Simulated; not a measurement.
# STM images of Au(210)

Constant-current images of Au(210), simulated with PBE-D3(BJ), 16 × 14 k-points in the plane, at a sample bias of −1.5 V and +1.5 V. Heights count from the topmost atom.

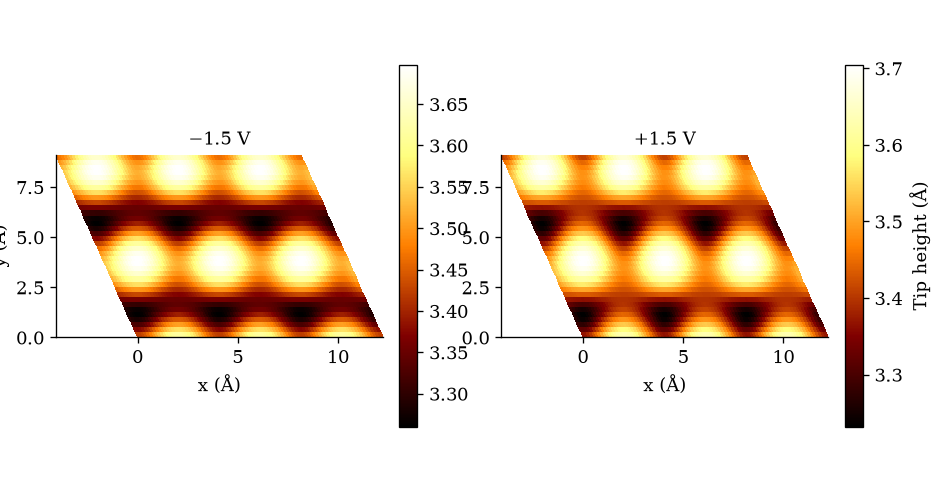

At −1.5 V, where electrons tunnel out of filled states of the sample, the tip stands highest over an Au atom of the outermost layer, and its height varies by 0.44 Å. At +1.5 V, where electrons tunnel into empty states of the sample, the tip stands highest over an Au atom of the outermost layer, and its height varies by 0.47 Å. Both polarities show the maximum at the same kind of site. The images rest on the density of states at the tip's centre (Tersoff–Hamann), without a real tip's shape or forces.

Cost of the run (SCF and DOS, PBE-D3(BJ), Au, 10 atoms, k-mesh 16×14×1, cutoff 420 eV): 2 min of wall time on 4 threads of Intel Xeon 6975P-C (Granite Rapids), shared host.
